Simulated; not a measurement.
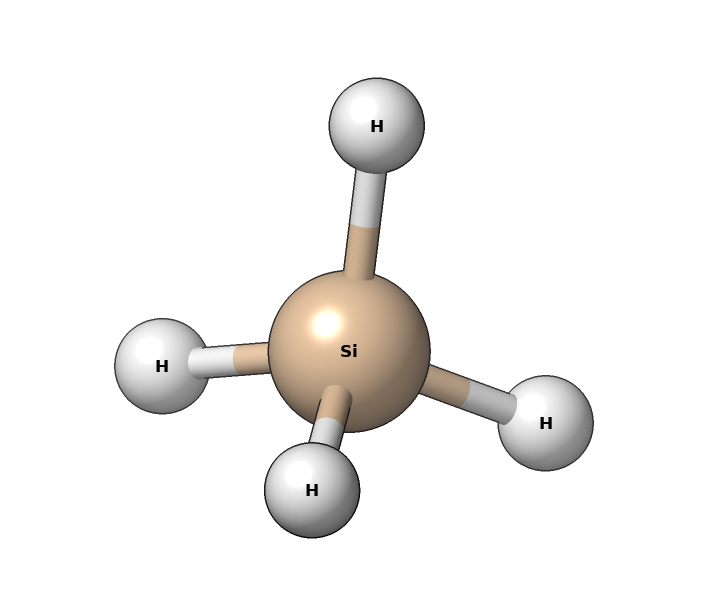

Simulated data, not a measurement (program: the program).

A ball-and-stick model of a molecule. Every bond is drawn as one stick, whatever its order.

Give the formula.

Answer. SiH₄, 5 atoms: 1 silicon and 4 hydrogen.

How many atoms are distinct by symmetry?

Answer. 2: 1 Si, 4 H.

Count the bonded pairs by element.

Answer. 4 Si–H. Sticks follow a distance rule.

What is the point group of this geometry?

Answer. Td.

A run of the PBE0-D4/def2-TZVP relaxation behind this (5 atoms in its input) took 0.9 s of wall time on 4 threads of Arm Neoverse V2. The host was shared with other jobs. The program was a development build.
